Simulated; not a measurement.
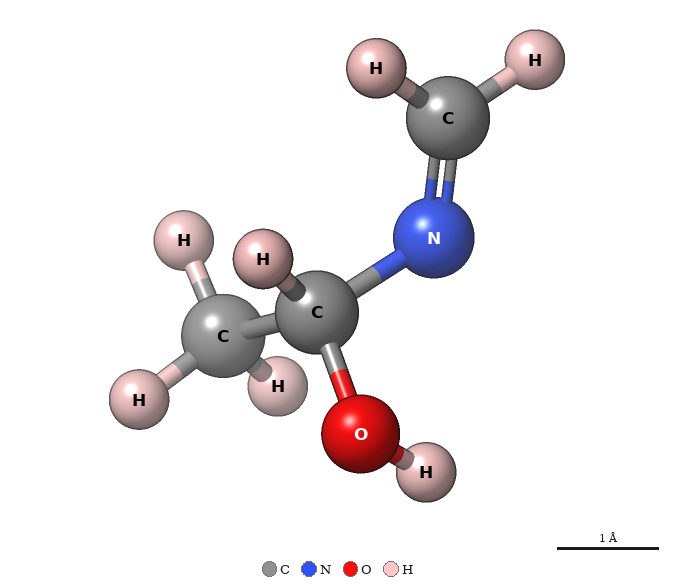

Atoms fade into the background with distance from the viewer. The computed structure is the end point of a PBE0-D4/def2-TZVP optimisation. No frequency run is at hand to confirm it as a minimum. Masses are those of the most abundant isotopes; constants are for the rigid equilibrium geometry.

### Classify the rotor and give the rotational constants (cm⁻¹).

An asymmetric top (C1): A = 0.277, B = 0.137, C = 0.103 cm⁻¹. Ray's parameter κ is −0.61, nearer the prolate limit.

Timing: the PBE0-D4/def2-TZVP relaxation behind this (12 atoms in its input) took 21 s of wall time on 4 threads of Arm Neoverse V2. The host was shared, so the time is rough. The program was a development build.
